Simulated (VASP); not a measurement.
# Mn3ZnN: convergence with the precision settings and PAW data sets

How sensitive are energy and pressure of Mn3ZnN to the precision settings and PAW data sets? The series runs use r2SCAN. The precision settings tried: PREC = Low; PREC = Medium; PREC = Normal; PREC = Single; PREC = Accurate; LREAL = Auto; ADDGRID = .TRUE.; LASPH = .FALSE.. The PAW data sets tried: minimal 64: Mn Zn N; recommended 64: Mn_pv Zn N; recommended 54: Mn_pv Zn N; semicore 64: Mn_sv Zn N; gw 64: Mn_sv_GW Zn_sv_GW N_GW; hard 64: Mn_pv Zn N_h; soft 64: Mn_pv Zn N_s. The start is a cell from a database of measured crystal structures.

Calculated with VASP 6.6.1; r2SCAN, spin-polarised from a ferromagnetic start; plane waves and PAW (Mn_pv, Zn, N), in the first sound run; inputs show where later runs differ.

### 1. The structure

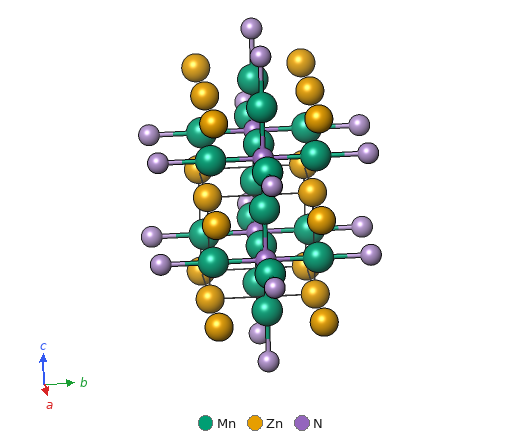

Start, viewed slightly off an axis; manganese teal, zinc orange, nitrogen purple. 2×1×2 cells are drawn. Some periodic images of atoms are drawn too.

### 2. Precision settings: PREC = Low

PREC sets the FFT grids, and LREAL, ADDGRID and LASPH trade speed for accuracy. r2SCAN adds the kinetic-energy density, costs more than a GGA and is run with LASPH.

INCAR reads:

```
SYSTEM = Mn3ZnN
PREC = Low
ENCUT = 520
EDIFF = 1E-06
NELM = 100
ISMEAR = -1
SIGMA = 0.05
LREAL = .FALSE.
ALGO = Normal
METAGGA = R2SCAN
LASPH = .TRUE.
NBANDS = 44
ISPIN = 2
MAGMOM = 4 4 4 0 0
LMAXMIX = 4
LORBIT = 11
LWAVE = .FALSE.
LCHARG = .FALSE.
KPAR = 4
ISIF = 2
```

POSCAR reads:

```
Mn3ZnN
1.0
    3.9020000000      0.0000000000      0.0000000000
    0.0000000000      3.9020000000      0.0000000000
    0.0000000000      0.0000000000      3.9020000000
Mn Zn N
3 1 1
Direct
    0.0000000000      0.5000000000      0.5000000000
    0.5000000000      0.0000000000      0.5000000000
    0.5000000000      0.5000000000      0.0000000000
    0.0000000000      0.0000000000      0.0000000000
    0.5000000000      0.5000000000      0.5000000000
```

KPOINTS reads:

```
Automatic mesh
0
Gamma
6 6 6
0 0 0
```

PAW data sets: Mn_pv, Zn and N (PBE family, release 64).

Started as:

```bash
> mpirun -np 4 vasp_std
```

What it wrote:

```text
[banner, memory and clock lines left out]
running    4 mpi-ranks, on    1 nodes
 distrk:  each k-point on    1 cores,    4 groups
 distr:  one band on    1 cores,    1 groups

 POSCAR found type information on POSCAR MnZnN
 POSCAR found :  3 types and       5 ions
|                                                                             |
|               ----> ADVICE to this user running VASP <----                  |
|                                                                             |
|     You enforced a specific xc type in the INCAR file but a different       |
|     [... a line on the potential file left out ...]
|     I HOPE YOU KNOW WHAT YOU ARE DOING!                                     |
|                                                                             |

 LDA part: xc-table for (None), standard interpolation
 POSCAR, INCAR and KPOINTS ok, starting setup
 FFT: planning ... GRIDC
 FFT: planning ... GRID_SOFT
 FFT: planning ... GRID
 WAVECAR not read
 entering main loop
       N       E                     dE             d eps       ncg     rms          rms(c)
DAV:   1     0.629270366357E+03    0.62927E+03   -0.30944E+04  3624   0.187E+03
DAV:   2    -0.146651288854E+02   -0.64394E+03   -0.60301E+03  3524   0.502E+02
DAV:   3    -0.772713406134E+02   -0.62606E+02   -0.60022E+02  3732   0.165E+02
DAV:   4    -0.789805891903E+02   -0.17092E+01   -0.17024E+01  3816   0.275E+01
DAV:   5    -0.789999796015E+02   -0.19390E-01   -0.19389E-01  3748   0.304E+00    0.300E+01
DAV:   6    -0.643230103960E+02    0.14677E+02   -0.30415E+01  4004   0.570E+01    0.186E+01
DAV:   7    -0.642498532617E+02    0.73157E-01   -0.47713E+00  3700   0.227E+01    0.117E+01
DAV:   8    -0.643259750813E+02   -0.76122E-01   -0.40196E-01  3852   0.524E+00    0.652E+00
DAV:   9    -0.643221836430E+02    0.37914E-02   -0.85587E-02  3728   0.225E+00    0.793E-01
DAV:  10    -0.643291764334E+02   -0.69928E-02   -0.21370E-02  3988   0.154E+00    0.284E-01
DAV:  11    -0.643300430710E+02   -0.86664E-03   -0.32633E-03  3768   0.415E-01    0.138E-01
DAV:  12    -0.643300330396E+02    0.10031E-04   -0.36514E-04  3868   0.117E-01    0.770E-02
DAV:  13    -0.643299761672E+02    0.56872E-04   -0.79505E-05  3720   0.571E-02    0.403E-02
DAV:  14    -0.643299602607E+02    0.15906E-04   -0.13340E-05  3408   0.244E-02    0.198E-02
DAV:  15    -0.643299695582E+02   -0.92975E-05   -0.45906E-06  3368   0.172E-02    0.267E-03
DAV:  16    -0.643299691340E+02    0.42425E-06   -0.38492E-07  1944   0.463E-03
   1 F= -.64329969E+02 E0= -.64319907E+02  d E =-.201247E-01  mag=    10.0085
```

Wall time 37 s (4 MPI ranks of AMD EPYC 9R45, shared host); peak memory 0.65 GiB.

The logs omit lines about the potential files and the build; timing stands in the text.

From OUTCAR (step 2):

```text
ion  position               nearest neighbor table
   1  0.000  0.500  0.500-   5 1.95   5 1.95   4 2.76   2 2.76   3 2.76   4 2.76   2 2.76   4 2.76
                             4 2.76   2 2.76   3 2.76   3 2.76   3 2.76   2 2.76
   2  0.500  0.000  0.500-   5 1.95   5 1.95   4 2.76   1 2.76   3 2.76   4 2.76   1 2.76   3 2.76
                             3 2.76   3 2.76   1 2.76   4 2.76   4 2.76   1 2.76
   3  0.500  0.500  0.000-   5 1.95   5 1.95   4 2.76   1 2.76   1 2.76   2 2.76   2 2.76   2 2.76
                             4 2.76   2 2.76   1 2.76   4 2.76   1 2.76   4 2.76
   4  0.000  0.000  0.000-   1 2.76   2 2.76   3 2.76   1 2.76   2 2.76   1 2.76   3 2.76   1 2.76
                             2 2.76   3 2.76   2 2.76   3 2.76
   5  0.500  0.500  0.500-   1 1.95   2 1.95   3 1.95   3 1.95   2 1.95   1 1.95

  LATTYP: Found a simple cubic cell.
 ALAT       =     3.9020000000

 Subroutine GETGRP returns: Found 48 space group operations
 (whereof 48 operations were pure point group operations)

The static configuration has the point symmetry O_h .

 Found     20 irreducible k-points:

   k-points           NKPTS =     20   k-points in BZ     NKDIM =     20   number of bands    NBANDS=     44

   dimension x,y,z NGX =    24 NGY =   24 NGZ =   24
   dimension x,y,z NGXF=    24 NGYF=   24 NGZF=   24

   ENCUT  =  520.0 eV  38.22 Ry    6.18 a.u.   7.26  7.26  7.26*2*pi/ulx,y,z

   NELECT =      56.0000    total number of electrons

 k-points in reciprocal lattice and weights: Automatic mesh
   0.00000000  0.00000000  0.00000000       0.005
   0.16666667  0.00000000  0.00000000       0.028
   0.33333333  0.00000000  0.00000000       0.028
   0.50000000  0.00000000  0.00000000       0.014
   0.16666667  0.16666667  0.00000000       0.056
   0.33333333  0.16666667  0.00000000       0.111
   0.50000000  0.16666667  0.00000000       0.056
   0.33333333  0.33333333  0.00000000       0.056
   0.50000000  0.33333333  0.00000000       0.056
[...]
0.50000000  0.50000000  0.33333333       0.028
   0.50000000  0.50000000  0.50000000       0.005

 average (electrostatic) potential at core
       1 -72.4222       2 -72.4222       3 -72.4222       4 -37.4400       5 -65.2361

 E-fermi :   7.7970

 spin component 1
 k-point     1 :       0.0000    0.0000    0.0000
  band No.  band energies     occupation
    ...
     29       5.6353      1.00000
     30       6.0764      1.00000
     31       6.1244      1.00000
     32       6.1245      1.00000
     33       6.1245      1.00000
     34       9.0446      0.00000
     35      10.7143      0.00000
     36      10.7143      0.00000
     37      10.7143      0.00000
     38      13.7525      0.00000
    ...

 k-point     2 :       0.1667    0.0000    0.0000
  band No.  band energies     occupation
    ...
     29       5.6890      1.00000
     30       5.9587      1.00000
     31       6.1247      1.00000
     32       6.1799      1.00000
     33       6.1799      1.00000
     34       9.2206      0.00000
     35       9.9336      0.00000
     36      11.0847      0.00000
     37      11.0847      0.00000
     38      13.8366      0.00000
    ...

 k-point     3 :       0.3333    0.0000    0.0000
  band No.  band energies     occupation
    ...
     29       5.5729      1.00000
     30       5.7001      1.00000
     31       6.1252      1.00000
     32       6.3256      1.00000
     33       6.3257      1.00000
     34       9.3557      0.00000
     35       9.6525      0.00000
     36      11.9422      0.00000
     37      11.9422      0.00000
     38      14.1158      0.00000
    ...

 k-point     4 :       0.5000    0.0000    0.0000
  band No.  band energies     occupation
    ...
     29       5.3508      1.00000
     30       5.6665      1.00000
     31       6.1255      1.00000
     32       6.4168      1.00000
     33       6.4168      1.00000
     34       9.2540      0.00000
     35       9.8328      0.00000
     36      12.5108      0.00000
     37      12.5108      0.00000
     38      14.4365      0.00000
    ...

 k-point     5 :       0.1667    0.1667    0.0000
  band No.  band energies     occupation
    ...
     29       5.7874      1.00000
     30       5.8497      1.00000
     31       5.9741      1.00000
     32       6.3807      1.00000
     33       6.5365      1.00000
     34       9.2123      0.00000
     35      10.0551      0.00000
     36      10.5528      0.00000
     37      11.4372      0.00000
     38      14.4997      0.00000
    ...

 k-point     6 :       0.3333    0.1667    0.0000
  band No.  band energies     occupation
    ...
     29       5.4949      1.00000
     30       5.7642      1.00000
     31       5.8561      1.00000
     32       6.6168      1.00000
     33       6.6677      1.00000
     34       9.1904      0.00000
     35       9.8379      0.00000
     36      11.1891      0.00000
     37      12.2783      0.00000
     38      14.5856      0.00000
    ...

  Total        2.4738956      2.4738956      2.4738956     -0.0000000     -0.0000000      0.0000000
  in kB       66.7160227     66.7160227     66.7160227     -0.0000000     -0.0000000      0.0000000
  external PRESSURE =      66.7160227 kB  Pullay stress =       0.0000000 kB

  energy-cutoff  :      520.00
  volume of cell :       59.41
      direct lattice vectors                 reciprocal lattice vectors
     3.902000000  0.000000000  0.000000000     0.256278831  0.000000000  0.000000000
     0.000000000  3.902000000  0.000000000     0.000000000  0.256278831  0.000000000
     0.000000000  0.000000000  3.902000000     0.000000000  0.000000000  0.256278831

 POSITION                                       TOTAL-FORCE (eV/Angst)
 -----------------------------------------------------------------------------------
      0.00000      1.95100      1.95100         0.000000      0.000000      0.000000
      1.95100      0.00000      1.95100         0.000000      0.000000      0.000000
      1.95100      1.95100      0.00000         0.000000      0.000000      0.000000
      0.00000      0.00000      0.00000         0.000000      0.000000      0.000000
      1.95100      1.95100      1.95100         0.000000      0.000000      0.000000
 -----------------------------------------------------------------------------------
    total drift:                                0.000000     -0.000000      0.000000

  FREE ENERGIE OF THE ION-ELECTRON SYSTEM (eV)
  ---------------------------------------------------
  free  energy   TOTEN  =       -64.3299691340 eV

  energy  without entropy=      -64.3098444296  energy(sigma->0) =      -64.31990678

 total charge
# of ion       s       p       d       tot
------------------------------------------
    1        0.320   6.314   5.087  11.722
    2        0.320   6.314   5.087  11.722
    3        0.320   6.314   5.087  11.722
    4        0.585   0.574   9.711  10.870
    5        1.251   2.585   0.000   3.836
--------------------------------------------------
tot          2.798  22.102  24.972  49.872

 magnetization (x)
# of ion       s       p       d       tot
------------------------------------------
    1        0.018   0.019   3.370   3.407
    2        0.018   0.019   3.370   3.407
    3        0.018   0.019   3.370   3.407
    4       -0.072  -0.155   0.045  -0.182
    5       -0.013  -0.041   0.000  -0.054
--------------------------------------------------
tot         -0.032  -0.139  10.156   9.985

[... 6 further parts left out ...]
```

The magnetic state follows from one typed start and may not be the lowest. The k-mesh is coarse for a metal. The PAW data sets were made with PBE, which is usual practice but a small mismatch for other functionals.

Numbers from this step:

```
SCF cycles                                        : 16
electrons                                         : 56
bands                                             : 44
irreducible k-points                              : 20
symmetry operations                               : 48
free energy (TOTEN)                               : -64.3300 eV
energy at zero smearing                           : -64.3199 eV
Fermi energy                                      : 7.797 eV
pressure                                          : 6.672 GPa
moment of the cell, from the last line of the log : 10.01 μB
metallic                                          : yes
```

Spin moment in the PAW sphere by atom:

```
atom  spin moment in the PAW sphere (μB)
 Mn1                                3.41
 Mn2                                3.41
 Mn3                                3.41
 Zn4                               -0.18
  N5                               -0.05
```

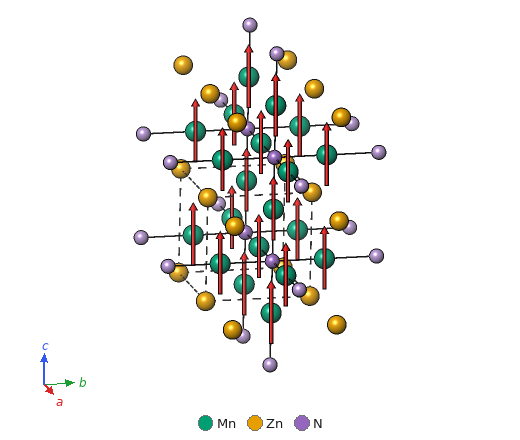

Spin moment in the PAW sphere as arrows, the longest 3.41 μB. Up and down stand for the sign. Arrows give size and sign along the axis of quantisation, drawn up and down the page. 2×1×2 cells are drawn. Some periodic images of atoms are drawn too.

The series starts at -12.8640 eV an atom and 6.67 GPa, after 16 cycles in 37 s.

### 3. Precision settings: PREC = Medium

INCAR: that of step 2 with these lines changed.

```diff
@@ -1,3 +1,3 @@
 SYSTEM = Mn3ZnN
-PREC = Low
+PREC = Medium
 ENCUT = 520
```

POSCAR is that of step 2.

KPOINTS is that of step 2.

Started as:

```bash
> mpirun -np 4 vasp_std
```

What it wrote:

```text
[banner, memory and clock lines left out]
running    4 mpi-ranks, on    1 nodes
[...]
[... a notice as in an earlier step ...]

 LDA part: xc-table for (None), standard interpolation
 POSCAR, INCAR and KPOINTS ok, starting setup
[...]
entering main loop
       N       E                     dE             d eps       ncg     rms          rms(c)
DAV:   1     0.629289028671E+03    0.62929E+03   -0.30944E+04  3624   0.187E+03
DAV:   2    -0.146407288657E+02   -0.64393E+03   -0.60301E+03  3524   0.502E+02
DAV:   3    -0.772460922590E+02   -0.62605E+02   -0.60021E+02  3732   0.165E+02
DAV:   4    -0.789552917467E+02   -0.17092E+01   -0.17024E+01  3816   0.275E+01
[...]
DAV:  15    -0.642556406948E+02   -0.10236E-04   -0.44120E-06  3356   0.162E-02    0.245E-03
DAV:  16    -0.642556396544E+02    0.10404E-05   -0.33307E-07  1948   0.435E-03    0.149E-03
DAV:  17    -0.642556390193E+02    0.63503E-06   -0.45216E-08  1912   0.178E-03
   1 F= -.64255639E+02 E0= -.64245652E+02  d E =-.199746E-01  mag=    10.0212
```

Run time: 40 s. Hardware: 4 MPI ranks; peak memory 0.7 GiB; 2.6 min of CPU time.

OUTCAR, selected parts (step 3):

```text
  Total        2.3321166      2.3321166      2.3321166      0.0000000      0.0000000      0.0000000
  in kB       62.8925262     62.8925262     62.8925262      0.0000000      0.0000000      0.0000000
  external PRESSURE =      62.8925262 kB  Pullay stress =       0.0000000 kB

  FREE ENERGIE OF THE ION-ELECTRON SYSTEM (eV)
  ---------------------------------------------------
  free  energy   TOTEN  =       -64.2556390193 eV

  energy  without entropy=      -64.2356644095  energy(sigma->0) =      -64.24565171

 magnetization (x)
# of ion       s       p       d       tot
------------------------------------------
    1        0.018   0.019   3.372   3.408
    2        0.018   0.019   3.372   3.408
    3        0.018   0.019   3.372   3.408
    4       -0.072  -0.155   0.045  -0.182
    5       -0.012  -0.035   0.000  -0.047
--------------------------------------------------
tot         -0.031  -0.134  10.161   9.996

[... 3 parts as in an earlier step ...]

[... 1 further part left out ...]
[key lines of the parts left out:]
E-fermi :   7.7900
```

Against the first of the series the energy moves by +14.85 meV an atom and the pressure by -0.38 GPa, after 17 cycles in 40 s.

### 4. Precision settings: PREC = Normal

INCAR: that of step 3 with these lines changed.

```diff
@@ -1,3 +1,3 @@
 SYSTEM = Mn3ZnN
-PREC = Medium
+PREC = Normal
 ENCUT = 520
```

POSCAR is that of step 3.

KPOINTS is that of step 3.

Started as:

```bash
> mpirun -np 4 vasp_std
```

What it wrote:

```text
[... set-up lines as in an earlier step ...]
 entering main loop
       N       E                     dE             d eps       ncg     rms          rms(c)
DAV:   1     0.629298338035E+03    0.62930E+03   -0.30944E+04  3624   0.187E+03
DAV:   2    -0.146301725065E+02   -0.64393E+03   -0.60301E+03  3524   0.502E+02
DAV:   3    -0.772349976139E+02   -0.62605E+02   -0.60020E+02  3732   0.165E+02
DAV:   4    -0.789441394572E+02   -0.17091E+01   -0.17023E+01  3816   0.275E+01
[...]
DAV:  15    -0.642718321219E+02   -0.10485E-04   -0.42393E-06  3360   0.161E-02    0.251E-03
DAV:  16    -0.642718309132E+02    0.12088E-05   -0.32958E-07  1948   0.432E-03    0.147E-03
DAV:  17    -0.642718304250E+02    0.48819E-06   -0.43236E-08  1904   0.175E-03
   1 F= -.64271830E+02 E0= -.64261807E+02  d E =-.200463E-01  mag=    10.0187
```

Wall time 41 s (4 MPI ranks); peak memory 0.77 GiB; 2.7 min of CPU time.

From OUTCAR (step 4):

```text
  Total        2.4677960      2.4677960      2.4677960     -0.0000000      0.0000000     -0.0000000
  in kB       66.5515292     66.5515292     66.5515292     -0.0000000      0.0000000     -0.0000000
  external PRESSURE =      66.5515292 kB  Pullay stress =       0.0000000 kB

 POSITION                                       TOTAL-FORCE (eV/Angst)
 -----------------------------------------------------------------------------------
      0.00000      1.95100      1.95100         0.000000      0.000000      0.000000
      1.95100      0.00000      1.95100         0.000000      0.000000      0.000000
      1.95100      1.95100      0.00000         0.000000      0.000000      0.000000
      0.00000      0.00000      0.00000         0.000000      0.000000      0.000000
      1.95100      1.95100      1.95100         0.000000      0.000000      0.000000
 -----------------------------------------------------------------------------------
    total drift:                                0.000000     -0.000000     -0.000000

  FREE ENERGIE OF THE ION-ELECTRON SYSTEM (eV)
  ---------------------------------------------------
  free  energy   TOTEN  =       -64.2718304250 eV

  energy  without entropy=      -64.2517841218  energy(sigma->0) =      -64.26180727

 magnetization (x)
# of ion       s       p       d       tot
------------------------------------------
    1        0.018   0.019   3.372   3.409
    2        0.018   0.019   3.372   3.409
    3        0.018   0.019   3.372   3.409
    4       -0.072  -0.155   0.045  -0.182
    5       -0.012  -0.037   0.000  -0.049
--------------------------------------------------
tot         -0.031  -0.136  10.161   9.995

[... 2 parts as in an earlier step ...]

[... 1 further part left out ...]
[key lines of the parts left out:]
E-fermi :   7.7876
```

Against the first of the series the energy moves by +11.62 meV an atom and the pressure by -0.02 GPa, after 17 cycles in 41 s.

(Part 1 of 3 ends here.)

[Lines on the potential files, build, host, timing and source positions are cut from VASP's logs without a mark.]

[Logs are printed without paths, hosts, clocks, repeated set-up lines and the standing remarks that a program may print on its own settings, such as how far it seeks lower states.]

[Hosts, paths, dates, database ids (printed as entryN), source tags and the programs' standing remarks are cut or masked in the printed files.]

[A measured line is paired with the nearest computed mode of its activity, which favours agreement.]

[In band tables of VASP the shares of atoms and orbitals are scaled to a sum of 1 inside the atoms' spheres.]
